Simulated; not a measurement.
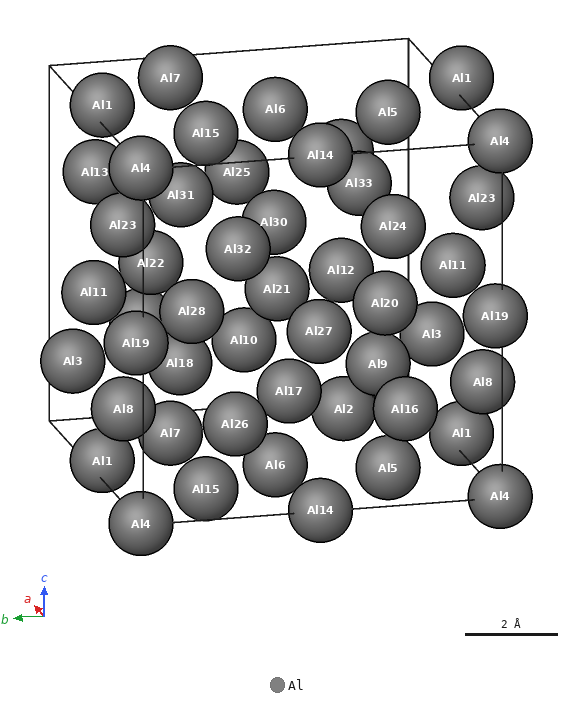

*The input geometry (spheres-only view of the cell of the calculation, seen at an oblique angle; atoms are numbered from 1 in the order of the input). An atom can appear more than once, as a periodic image.*

# Al: molecular dynamics (part 1 of 2)

System: Al (defect cell, 33 atoms in the cell).
Method: DFT r2SCAN, scalar-relativistic, plane waves, PAW, PAW set soft_1, no spin polarisation.

It belongs to a series of runs on one base structure; here: dynamics from the last frame of the run before. Figures and captions count atoms from 1; the log counts them from 0 in places.

**The input**
```yaml
crystal:
  lattice:
    - [8.1, 0.0, 0.0]
    - [0.0, 8.1, 0.0]
    - [0.0, 0.0, 8.1]
  atoms:
    - { symbol: Al, position: [0.53513426, -0.02615046, 0.02268417] }
    - { symbol: Al, position: [0.76498255, 0.24212575, 0.04583423] }
    - { symbol: Al, position: [0.79015902, -0.0106878, 0.2290786] }
    - { symbol: Al, position: [0.03416941, -0.00305659, -0.00648919] }
    - { symbol: Al, position: [0.25780226, 0.25066103, 0.02843666] }
    - { symbol: Al, position: [0.51401091, 0.497823, -0.01957676] }
    - { symbol: Al, position: [0.77392363, 0.72181974, 0.01074276] }
    - { symbol: Al, position: [0.24729021, -0.00972681, 0.25324331] }
    - { symbol: Al, position: [0.50488955, 0.21381179, 0.24598374] }
    - { symbol: Al, position: [0.75771089, 0.52115492, 0.2625678] }
    - { symbol: Al, position: [0.51503477, 0.00249278, 0.50352546] }
    - { symbol: Al, position: [0.75083403, 0.25189134, 0.43998603] }
    - { symbol: Al, position: [0.77513191, -0.06900814, 0.76193067] }
    - { symbol: Al, position: [0.03073428, 0.49812525, -0.00648394] }
    - { symbol: Al, position: [0.24135362, 0.76191783, 0.01293293] }
    - { symbol: Al, position: [0.03528437, 0.26060994, 0.26000234] }
    - { symbol: Al, position: [0.2967298, 0.5158777, 0.25283819] }
    - { symbol: Al, position: [0.53145055, 0.7591203, 0.28240957] }
    - { symbol: Al, position: [0.03049756, 0.01151034, 0.50356794] }
    - { symbol: Al, position: [0.29458302, 0.24922372, 0.48063777] }
    - { symbol: Al, position: [0.51405608, 0.49269477, 0.47534954] }
    - { symbol: Al, position: [0.79432949, 0.77085931, 0.48863145] }
    - { symbol: Al, position: [0.28571331, -0.01775297, 0.75931074] }
    - { symbol: Al, position: [0.13929655, 0.2671228, 0.74295262] }
    - { symbol: Al, position: [0.77751698, 0.53567809, 0.72986405] }
    - { symbol: Al, position: [0.0252565, 0.73665144, 0.2562958] }
    - { symbol: Al, position: [0.03624556, 0.50034874, 0.49550535] }
    - { symbol: Al, position: [0.26937871, 0.79406454, 0.50600802] }
    - { symbol: Al, position: [-0.16124259, 0.22920165, 0.74705395] }
    - { symbol: Al, position: [0.30589758, 0.55567894, 0.72804434] }
    - { symbol: Al, position: [0.52939847, 0.75641536, 0.75535963] }
    - { symbol: Al, position: [0.04333808, 0.72394653, 0.74295395] }
    - { symbol: Al, position: [0.50458919, 0.26647868, 0.75751177] }
basis:
  ecutwfc: 500.0
kpoints:
  mp_grid: { grid: [2, 2, 2] }
hamiltonian:
  xc: r2scan
  pseudopotentials: { kind: paw, paw: { folder: soft_1 } }
scf:
  occupations: { method: fermi_dirac, width: 0.15 }
  lower_state_search: "off"
md:
  timestep: 2
  n_steps: 170
  ensemble: nve
  temperature: 840.0
  initial_velocities: maxwell_boltzmann
  seed: 695066
```

Run as:
```bash
dft run input.yaml --threads 4 --pin off --max-ram 10240MiB --backend cpu --events-out ev --progress --plain --runs-dir out
```

**The program's output**
```
Warning: md: disabling space-group detection — thermal motion breaks the input geometry's symmetry, so no spatial operation reduces the k-mesh or symmetrises the density; time reversal is kept, so that k and −k are solved as one point where they differ and the mesh holds both, and exact exchange and, on two spinor components, a DFT+U term hold to it where the run has them: on two components no moment then forms, and a state that bears one, which a typed moment (crystal.atoms[].spin; refused beside efield: under a hybrid functional) reaches, can lie lower, under hf by electronvolts; crystal.symmetry.detect: false (a key that needs symmetry detection or time reversal refuses this as the deck is read) with time_reversal: false beside it drops time reversal too
band count auto-derived: 85 (N_el = 99.0; filled up to band 50; 83 by the electrons, moments and atoms)
Engine: dft, aarch64-unknown-linux-gnu
Pseudopotentials: kind: paw
Pseudopotential: Al, paw, valence charge 3, recommended cutoff 500 eV (meta_gga), [file]
Functional definition: r2SCAN
  parameter k0 = 0.174
  parameter k1 = 0.065
  parameter a1 = 4.9479
  exchange = r2scan_x(k0 = k0, k1 = k1, a1 = a1)
  correlation = r2scan_c
Crystal: 33 atoms, lattice volume = 531.441 Å³
Basis set: ecut = 500 eV, 13517 PW (Γ), exchange–correlation on 240×240×240 points (64 copies of the dense FFT grid, shifted against one another)
Bands: 85, of which v1, the nominal top of the filled ones, is band 50 counted from 1 (49 counted from 0)
Symmetry: 1 space group operations
k-points: 8
Non-local potential: Al, projectors of the file, l = 0: 2, l = 1: 2, l = 2: 1
PAW form: soft (Blöchl's): semilocal exchange-correlation on the pseudo side does not see the compensation charge
PAW frozen core: Al, regenerated for the run's functional (the file was generated under x = pbe(κ = 0.804, μ = 0.2195149727645171), c = pbe(β = 0.06672455060314922))
PAW one-centre angular grid: Al, 302 points (default); XC on 160 Gauss nodes
Initial density: superposition of atomic densities (chi_scale 0.1, normalization cell)
Initial wavefunctions: pseudopotential atomic-orbital guess
Functional: x = r2scan, c = r2scan; τ floored in thin density (d = 2e-4 eV/Å³)
SCF iter   1: F=-17828.157628 eV  HF=-17829.270609 eV  |F-HF|=1.11e0  |Δ(HF+E_count)|=         —  Δρ=2.72e-2  dr2=5.39e0  dr2_τ=1.59e-1  ethr=3.10e-3  ⟨swp⟩=8.1  Hψ=3562  notcnv=0  defer=3
preconditioner: auto → Kerker (q_TF=auto, 2.062 Å⁻¹)  [metal: Δε(μ)=0.075 eV  Ē_g=7.517 eV  σ=0.150 eV  W_gap=0.13  n_scr=80 (ndim 8)  ℏωp=16.0 eV  f_vac=0.000  D(μ)=8.59/eV (n_scr^D=32)]
SCF iter   2: F=-17828.894858 eV  HF=-17829.523279 eV  |F-HF|=6.28e-1  |Δ(HF+E_count)|=   2.53e-1  Δρ=1.84e-2  dr2=2.32e0  dr2_τ=7.01e-3  ethr=3.10e-3  ⟨swp⟩=2.0  Hψ=977  notcnv=0  defer=20
SCF iter   3: F=-17829.266288 eV  HF=-17829.290529 eV  |F-HF|=2.42e-2  |Δ(HF+E_count)|=   2.33e-1  Δρ=1.37e-3  dr2=3.12e-2  dr2_τ=3.06e-4  ethr=2.35e-3  ⟨swp⟩=3.0  Hψ=1168  notcnv=0  defer=20
SCF iter   4: F=-17829.284300 eV  HF=-17829.284971 eV  |F-HF|=6.71e-4  |Δ(HF+E_count)|=   5.56e-3  Δρ=5.16e-4  dr2=1.66e-3  dr2_τ=2.16e-5  ethr=3.15e-5  ⟨swp⟩=2.8  Hψ=1135  notcnv=0  defer=20
SCF iter   5: F=-17829.284372 eV  HF=-17829.284375 eV  |F-HF|=3.46e-6  |Δ(HF+E_count)|=   5.96e-4  Δρ=5.51e-5  dr2=2.60e-5  dr2_τ=1.33e-7  ethr=1.68e-6  ⟨swp⟩=1.0  Hψ=692  notcnv=0  defer=20
SCF iter   6: F=-17829.284344 eV  HF=-17829.284344 eV  |F-HF|=6.78e-7  |Δ(HF+E_count)|=   3.19e-5  Δρ=1.48e-5  dr2=1.47e-6  dr2_τ=2.38e-9  ethr=2.62e-8  ⟨swp⟩=2.5  Hψ=1134  notcnv=0  defer=20
SCF iter   7: F=-17829.284345 eV  HF=-17829.284344 eV  |F-HF|=7.56e-8  |Δ(HF+E_count)|=   9.17e-7  Δρ=3.26e-6  dr2=6.47e-8  dr2_τ=3.11e-10  ethr=1.48e-9  ⟨swp⟩=2.0  Hψ=1010  notcnv=0  defer=20
SCF iter   8: F=-17829.284345 eV  HF=-17829.284345 eV  |F-HF|=4.61e-9  |Δ(HF+E_count)|=   1.01e-7  Δρ=7.01e-7  dr2=3.11e-9  dr2_τ=8.39e-12  ethr=3.33e-11  ⟨swp⟩=4.0  Hψ=1879  notcnv=0
SCF 1 converged in 8 iterations: F = -17829.284345 eV  dr2 = 3.11e-9
  greatest PAW one-centre occupation: 0.481 electrons in one spin orbital (limit 2), on the Al atom at site 28 (counted from 0), in its partial waves of l = 0
md step     0: t =     0.00 fs  T =   840.0 K  F+E_penalty+E_count = -17829.28434454 eV  E_kin = 3.474509 eV  conserved = -17825.80983576 eV  (8 SCF iters)
Initial density: handed on by an earlier stage of this run
Initial wavefunctions: those handed on with the density
iter 1 solved again at ethr=1.65e-5 eV; its pass at ethr=3.10e-3 eV (dr2=1.63e-2 eV) is discarded
SCF iter   1: F=-17829.204312 eV  HF=-17829.215606 eV  |F-HF|=1.13e-2  |Δ(HF+E_count)|=         —  Δρ=1.01e-3  dr2=1.68e-2  dr2_τ=4.47e-4  ethr=1.65e-5  ⟨swp⟩=1.9  Hψ=3422  notcnv=0
preconditioner: auto → Kerker (q_TF=auto, 2.062 Å⁻¹)  [metal: Δε(μ)=0.068 eV  Ē_g=7.467 eV  σ=0.150 eV  W_gap=0.11  n_scr=80 (ndim 8)  ℏωp=16.0 eV  f_vac=0.000  D(μ)=9.10/eV (n_scr^D=56)]
SCF iter   2: F=-17829.209792 eV  HF=-17829.214239 eV  |F-HF|=4.45e-3  |Δ(HF+E_count)|=   1.37e-3  Δρ=6.31e-4  dr2=6.11e-3  dr2_τ=4.69e-6  ethr=1.65e-5  ⟨swp⟩=1.0  Hψ=712  notcnv=0
SCF iter   3: F=-17829.212767 eV  HF=-17829.212785 eV  |F-HF|=1.83e-5  |Δ(HF+E_count)|=   1.45e-3  Δρ=5.56e-5  dr2=4.08e-5  dr2_τ=2.96e-7  ethr=6.17e-6  ⟨swp⟩=2.9  Hψ=1073  notcnv=0
SCF iter   4: F=-17829.212787 eV  HF=-17829.212787 eV  |F-HF|=2.81e-7  |Δ(HF+E_count)|=   1.38e-6  Δρ=2.30e-5  dr2=3.33e-6  dr2_τ=8.95e-9  ethr=4.13e-8  ⟨swp⟩=2.1  Hψ=1147  notcnv=0
SCF iter   5: F=-17829.212758 eV  HF=-17829.212758 eV  |F-HF|=8.93e-8  |Δ(HF+E_count)|=   2.88e-5  Δρ=3.66e-6  dr2=9.01e-8  dr2_τ=2.34e-10  ethr=3.36e-9  ⟨swp⟩=2.0  Hψ=1066  notcnv=0
SCF iter   6: F=-17829.212758 eV  HF=-17829.212758 eV  |F-HF|=1.13e-8  |Δ(HF+E_count)|=   1.20e-7  Δρ=1.03e-6  dr2=7.20e-9  dr2_τ=1.80e-11  ethr=3.33e-11  ⟨swp⟩=4.0  Hψ=1920  notcnv=0
SCF 2 converged in 6 iterations: F = -17829.212758 eV  dr2 = 7.20e-9
md step     1: t =     2.00 fs  T =   822.8 K  F+E_penalty+E_count = -17829.21275792 eV  E_kin = 3.403254 eV  conserved = -17825.80950376 eV  (6 SCF iters)
[... from here on the SCF iterations and repeated set-up lines of each step are left out, up to the last step ...]
SCF 3 converged in 6 iterations: F = -17829.120327 eV  dr2 = 7.28e-9
md step     2: t =     4.00 fs  T =   800.5 K  F+E_penalty+E_count = -17829.12032731 eV  E_kin = 3.311300 eV  conserved = -17825.80902765 eV  (6 SCF iters)
md step     3: t =     6.00 fs  T =   775.1 K  F+E_penalty+E_count = -17829.01447419 eV  E_kin = 3.206013 eV  conserved = -17825.80846140 eV  (6 SCF iters)
md step     4: t =     8.00 fs  T =   748.5 K  F+E_penalty+E_count = -17828.90401565 eV  E_kin = 3.096140 eV  conserved = -17825.80787545 eV  (6 SCF iters)
md step     5: t =    10.00 fs  T =   723.0 K  F+E_penalty+E_count = -17828.79806811 eV  E_kin = 2.990724 eV  conserved = -17825.80734460 eV  (3 SCF iters)
md step     6: t =    12.00 fs  T =   700.6 K  F+E_penalty+E_count = -17828.70489079 eV  E_kin = 2.897956 eV  conserved = -17825.80693502 eV  (3 SCF iters)
md step     7: t =    14.00 fs  T =   682.8 K  F+E_penalty+E_count = -17828.63086517 eV  E_kin = 2.824174 eV  conserved = -17825.80669143 eV  (3 SCF iters)
md step     8: t =    16.00 fs  T =   670.4 K  F+E_penalty+E_count = -17828.57978593 eV  E_kin = 2.773154 eV  conserved = -17825.80663170 eV  (3 SCF iters)
md step     9: t =    18.00 fs  T =   663.8 K  F+E_penalty+E_count = -17828.55257425 eV  E_kin = 2.745828 eV  conserved = -17825.80674645 eV  (3 SCF iters)
md step    10: t =    20.00 fs  T =   662.5 K  F+E_penalty+E_count = -17828.54741993 eV  E_kin = 2.740416 eV  conserved = -17825.80700409 eV  (6 SCF iters)
md step    11: t =    22.00 fs  T =   665.5 K  F+E_penalty+E_count = -17828.56027313 eV  E_kin = 2.752915 eV  conserved = -17825.80735857 eV  (3 SCF iters)
md step    12: t =    24.00 fs  T =   671.6 K  F+E_penalty+E_count = -17828.58555659 eV  E_kin = 2.777799 eV  conserved = -17825.80775740 eV  (3 SCF iters)
md step    13: t =    26.00 fs  T =   679.1 K  F+E_penalty+E_count = -17828.61696768 eV  E_kin = 2.808819 eV  conserved = -17825.80814912 eV  (3 SCF iters)
md step    14: t =    28.00 fs  T =   686.5 K  F+E_penalty+E_count = -17828.64827456 eV  E_kin = 2.839787 eV  conserved = -17825.80848765 eV  (3 SCF iters)
md step    15: t =    30.00 fs  T =   692.7 K  F+E_penalty+E_count = -17828.67404024 eV  E_kin = 2.865303 eV  conserved = -17825.80873688 eV  (3 SCF iters)
md step    16: t =    32.00 fs  T =   696.6 K  F+E_penalty+E_count = -17828.69022243 eV  E_kin = 2.881353 eV  conserved = -17825.80886973 eV  (3 SCF iters)
md step    17: t =    34.00 fs  T =   697.7 K  F+E_penalty+E_count = -17828.69459033 eV  E_kin = 2.885716 eV  conserved = -17825.80887433 eV  (3 SCF iters)
md step    18: t =    36.00 fs  T =   695.8 K  F+E_penalty+E_count = -17828.68688931 eV  E_kin = 2.878130 eV  conserved = -17825.80875890 eV  (3 SCF iters)
md step    19: t =    38.00 fs  T =   691.5 K  F+E_penalty+E_count = -17828.66870163 eV  E_kin = 2.860149 eV  conserved = -17825.80855227 eV  (3 SCF iters)
md step    20: t =    40.00 fs  T =   685.3 K  F+E_penalty+E_count = -17828.64300281 eV  E_kin = 2.834702 eV  conserved = -17825.80830102 eV  (6 SCF iters)
md step    21: t =    42.00 fs  T =   678.2 K  F+E_penalty+E_count = -17828.61348483 eV  E_kin = 2.805431 eV  conserved = -17825.80805425 eV  (3 SCF iters)
md step    22: t =    44.00 fs  T =   671.1 K  F+E_penalty+E_count = -17828.58379717 eV  E_kin = 2.775942 eV  conserved = -17825.80785483 eV  (3 SCF iters)
md step    23: t =    46.00 fs  T =   664.6 K  F+E_penalty+E_count = -17828.55689551 eV  E_kin = 2.749169 eV  conserved = -17825.80772681 eV  (3 SCF iters)
md step    24: t =    48.00 fs  T =   659.3 K  F+E_penalty+E_count = -17828.53466283 eV  E_kin = 2.726992 eV  conserved = -17825.80767132 eV  (3 SCF iters)
md step    25: t =    50.00 fs  T =   655.2 K  F+E_penalty+E_count = -17828.51788347 eV  E_kin = 2.710213 eV  conserved = -17825.80767077 eV  (3 SCF iters)
md step    26: t =    52.00 fs  T =   652.5 K  F+E_penalty+E_count = -17828.50653895 eV  E_kin = 2.698847 eV  conserved = -17825.80769238 eV  (3 SCF iters)
md step    27: t =    54.00 fs  T =   651.0 K  F+E_penalty+E_count = -17828.50029598 eV  E_kin = 2.692594 eV  conserved = -17825.80770237 eV  (3 SCF iters)
md step    28: t =    56.00 fs  T =   650.7 K  F+E_penalty+E_count = -17828.49900776 eV  E_kin = 2.691331 eV  conserved = -17825.80767724 eV  (3 SCF iters)
md step    29: t =    58.00 fs  T =   651.7 K  F+E_penalty+E_count = -17828.50306445 eV  E_kin = 2.695453 eV  conserved = -17825.80761118 eV  (3 SCF iters)
md step    30: t =    60.00 fs  T =   654.2 K  F+E_penalty+E_count = -17828.51348768 eV  E_kin = 2.705971 eV  conserved = -17825.80751695 eV  (6 SCF iters)
md step    31: t =    62.00 fs  T =   658.6 K  F+E_penalty+E_count = -17828.53174635 eV  E_kin = 2.724326 eV  conserved = -17825.80742039 eV  (3 SCF iters)
md step    32: t =    64.00 fs  T =   665.3 K  F+E_penalty+E_count = -17828.55934798 eV  E_kin = 2.751992 eV  conserved = -17825.80735584 eV  (3 SCF iters)
md step    33: t =    66.00 fs  T =   674.5 K  F+E_penalty+E_count = -17828.59732480 eV  E_kin = 2.789972 eV  conserved = -17825.80735320 eV  (3 SCF iters)
md step    34: t =    68.00 fs  T =   686.2 K  F+E_penalty+E_count = -17828.64575472 eV  E_kin = 2.838324 eV  conserved = -17825.80743047 eV  (3 SCF iters)
md step    35: t =    70.00 fs  T =   700.1 K  F+E_penalty+E_count = -17828.70345031 eV  E_kin = 2.895858 eV  conserved = -17825.80759273 eV  (3 SCF iters)
md step    36: t =    72.00 fs  T =   715.6 K  F+E_penalty+E_count = -17828.76789959 eV  E_kin = 2.960074 eV  conserved = -17825.80782600 eV  (3 SCF iters)
md step    37: t =    74.00 fs  T =   731.9 K  F+E_penalty+E_count = -17828.83547950 eV  E_kin = 3.027378 eV  conserved = -17825.80810127 eV  (3 SCF iters)
md step    38: t =    76.00 fs  T =   747.9 K  F+E_penalty+E_count = -17828.90189346 eV  E_kin = 3.093513 eV  conserved = -17825.80838002 eV  (3 SCF iters)
md step    39: t =    78.00 fs  T =   762.5 K  F+E_penalty+E_count = -17828.96274140 eV  E_kin = 3.154117 eV  conserved = -17825.80862453 eV  (2 SCF iters)
md step    40: t =    80.00 fs  T =   774.9 K  F+E_penalty+E_count = -17829.01411394 eV  E_kin = 3.205312 eV  conserved = -17825.80880149 eV  (6 SCF iters)
md step    41: t =    82.00 fs  T =   784.3 K  F+E_penalty+E_count = -17829.05310954 eV  E_kin = 3.244222 eV  conserved = -17825.80888744 eV  (3 SCF iters)
md step    42: t =    84.00 fs  T =   790.4 K  F+E_penalty+E_count = -17829.07819333 eV  E_kin = 3.269318 eV  conserved = -17825.80887561 eV  (3 SCF iters)
md step    43: t =    86.00 fs  T =   793.1 K  F+E_penalty+E_count = -17829.08934748 eV  E_kin = 3.280576 eV  conserved = -17825.80877135 eV  (3 SCF iters)
md step    44: t =    88.00 fs  T =   792.8 K  F+E_penalty+E_count = -17829.08799016 eV  E_kin = 3.279396 eV  conserved = -17825.80859438 eV  (3 SCF iters)
md step    45: t =    90.00 fs  T =   790.1 K  F+E_penalty+E_count = -17829.07667664 eV  E_kin = 3.268298 eV  conserved = -17825.80837819 eV  (3 SCF iters)
md step    46: t =    92.00 fs  T =   785.8 K  F+E_penalty+E_count = -17829.05863242 eV  E_kin = 3.250472 eV  conserved = -17825.80816003 eV  (3 SCF iters)
md step    47: t =    94.00 fs  T =   780.7 K  F+E_penalty+E_count = -17829.03720121 eV  E_kin = 3.229225 eV  conserved = -17825.80797578 eV  (3 SCF iters)
md step    48: t =    96.00 fs  T =   775.4 K  F+E_penalty+E_count = -17829.01530600 eV  E_kin = 3.207453 eV  conserved = -17825.80785313 eV  (3 SCF iters)
md step    49: t =    98.00 fs  T =   770.5 K  F+E_penalty+E_count = -17828.99501502 eV  E_kin = 3.187207 eV  conserved = -17825.80780780 eV  (3 SCF iters)
md step    50: t =   100.00 fs  T =   766.2 K  F+E_penalty+E_count = -17828.97728409 eV  E_kin = 3.169439 eV  conserved = -17825.80784525 eV  (6 SCF iters)
md step    51: t =   102.00 fs  T =   762.5 K  F+E_penalty+E_count = -17828.96190119 eV  E_kin = 3.153947 eV  conserved = -17825.80795430 eV  (3 SCF iters)
md step    52: t =   104.00 fs  T =   759.0 K  F+E_penalty+E_count = -17828.94762516 eV  E_kin = 3.139509 eV  conserved = -17825.80811578 eV  (3 SCF iters)
md step    53: t =   106.00 fs  T =   755.3 K  F+E_penalty+E_count = -17828.93248052 eV  E_kin = 3.124177 eV  conserved = -17825.80830309 eV  (3 SCF iters)
md step    54: t =   108.00 fs  T =   750.8 K  F+E_penalty+E_count = -17828.91415933 eV  E_kin = 3.105676 eV  conserved = -17825.80848334 eV  (3 SCF iters)
md step    55: t =   110.00 fs  T =   745.1 K  F+E_penalty+E_count = -17828.89047629 eV  E_kin = 3.081849 eV  conserved = -17825.80862737 eV  (3 SCF iters)
md step    56: t =   112.00 fs  T =   737.6 K  F+E_penalty+E_count = -17828.85982826 eV  E_kin = 3.051120 eV  conserved = -17825.80870795 eV  (3 SCF iters)
md step    57: t =   114.00 fs  T =   728.4 K  F+E_penalty+E_count = -17828.82159540 eV  E_kin = 3.012889 eV  conserved = -17825.80870668 eV  (3 SCF iters)
md step    58: t =   116.00 fs  T =   717.5 K  F+E_penalty+E_count = -17828.77640230 eV  E_kin = 2.967784 eV  conserved = -17825.80861870 eV  (3 SCF iters)
md step    59: t =   118.00 fs  T =   705.4 K  F+E_penalty+E_count = -17828.72615167 eV  E_kin = 2.917693 eV  conserved = -17825.80845875 eV  (3 SCF iters)
md step    60: t =   120.00 fs  T =   692.8 K  F+E_penalty+E_count = -17828.67375964 eV  E_kin = 2.865496 eV  conserved = -17825.80826355 eV  (6 SCF iters)
md step    61: t =   122.00 fs  T =   680.4 K  F+E_penalty+E_count = -17828.62259140 eV  E_kin = 2.814509 eV  conserved = -17825.80808275 eV  (3 SCF iters)
md step    62: t =   124.00 fs  T =   669.1 K  F+E_penalty+E_count = -17828.57570733 eV  E_kin = 2.767743 eV  conserved = -17825.80796429 eV  (3 SCF iters)
md step    63: t =   126.00 fs  T =   659.3 K  F+E_penalty+E_count = -17828.53513385 eV  E_kin = 2.727198 eV  conserved = -17825.80793578 eV  (3 SCF iters)
md step    64: t =   128.00 fs  T =   651.2 K  F+E_penalty+E_count = -17828.50140633 eV  E_kin = 2.693408 eV  conserved = -17825.80799853 eV  (3 SCF iters)
md step    65: t =   130.00 fs  T =   644.4 K  F+E_penalty+E_count = -17828.47355017 eV  E_kin = 2.665423 eV  conserved = -17825.80812729 eV  (3 SCF iters)
md step    66: t =   132.00 fs  T =   638.5 K  F+E_penalty+E_count = -17828.44950193 eV  E_kin = 2.641226 eV  conserved = -17825.80827634 eV  (3 SCF iters)
md step    67: t =   134.00 fs  T =   633.0 K  F+E_penalty+E_count = -17828.42681057 eV  E_kin = 2.618413 eV  conserved = -17825.80839730 eV  (3 SCF iters)
md step    68: t =   136.00 fs  T =   627.3 K  F+E_penalty+E_count = -17828.40336941 eV  E_kin = 2.594916 eV  conserved = -17825.80845390 eV  (3 SCF iters)
```

The r2SCAN dynamics run behind this (33 atoms in its input) needed 31 min of wall time on 4 threads of Arm Neoverse V1, with a peak memory of 2.8 GiB. The host was shared, and the program was a development build.
